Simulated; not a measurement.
# The band structure of honeycomb SiC 4 layers

Honeycomb SiC 4 layers; a = 3.151 Å in the plane. The bands below were computed with PBE (a plane-wave cutoff of 420 eV and 18 × 18 × 1 k-points). Zero is the top of the valence band.

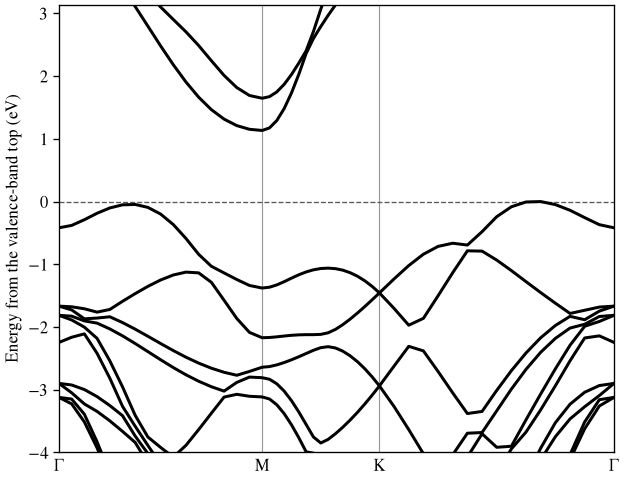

**Where on the path is the highest filled state?** Between Γ and K (about 31 % of the way from Γ).

**Where is the bottom of the conduction band?** At M.

**Is the gap on this path direct, and how large is it?** Indirect, 1.13 eV; the smallest vertical gap is 2.45 eV.

Gaps from PBE tend to fall short of measured ones, often by a third or more.

Run time: 37 s on 2 threads of Arm Neoverse N1, shared host (SCF, bands and DOS, PBE-D3(BJ), SiC, 8 atoms, k-mesh 18×18×1, cutoff 420 eV).
